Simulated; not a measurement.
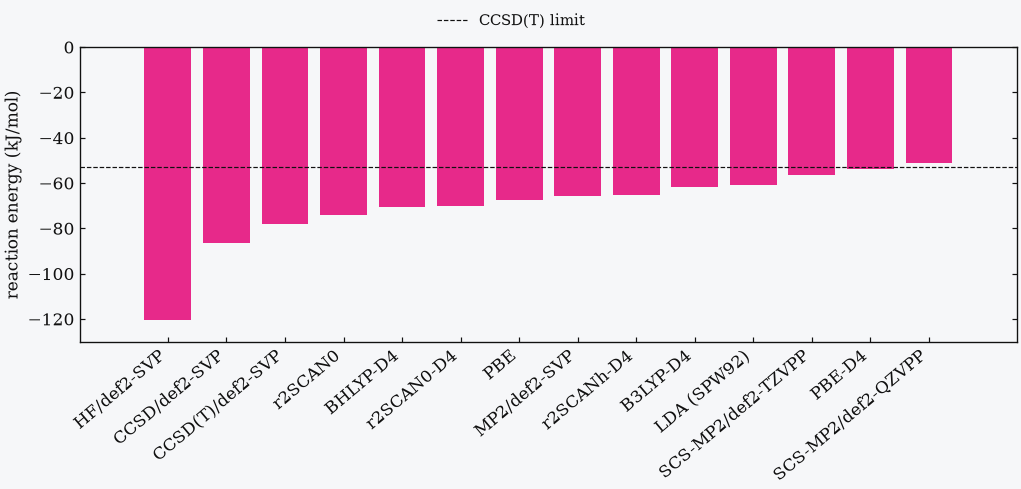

Electronic reaction energy of CH₄Cl₂SiTe ([SiH3]C(Cl)(Cl)[TeH]) + H₂ ([H][H]) → CH₄Cl₂Si ([SiH3]C(Cl)Cl) + H₂Te ([TeH2]) (SMILES in brackets) at several levels (functionals in def2-TZVPP unless a basis is named), isolated molecules at PBE0-D4 triple-zeta geometries, minima by their frequencies, no zero-point or thermal terms. The line is frozen-core CCSD(T) at the basis limit (MP2 extrapolated from triple and quadruple zeta, plus CCSD(T) less MP2 in a smaller set). No dispersion term is added to r2SCAN0 and PBE. The distance of HF/def2-SVP, CCSD/def2-SVP, CCSD(T)/def2-SVP, MP2/def2-SVP, SCS-MP2/def2-TZVPP and SCS-MP2/def2-QZVPP to the limit includes basis error. Core potentials past Kr. The limit lies 10.9 kJ/mol from CCSD(T)/def2-TZVPP, so the line itself is uncertain by a part of that.

Which level comes closest to the line (CCSD(T) limit), and which misses most?

Answer. Closest PBE-D4 (−54.0 kJ/mol), against −52.8 kJ/mol; farthest HF/def2-SVP (−120.7 kJ/mol).

What range do the values span, the line included?

Answer. From −120.7 kJ/mol (HF/def2-SVP) to −50.9 kJ/mol (SCS-MP2/def2-QZVPP).

Note: outer-core shells are correlated without core-valence functions, which makes the correlated values less sure; spin-orbit coupling is left out, and with Te it can shift these values.
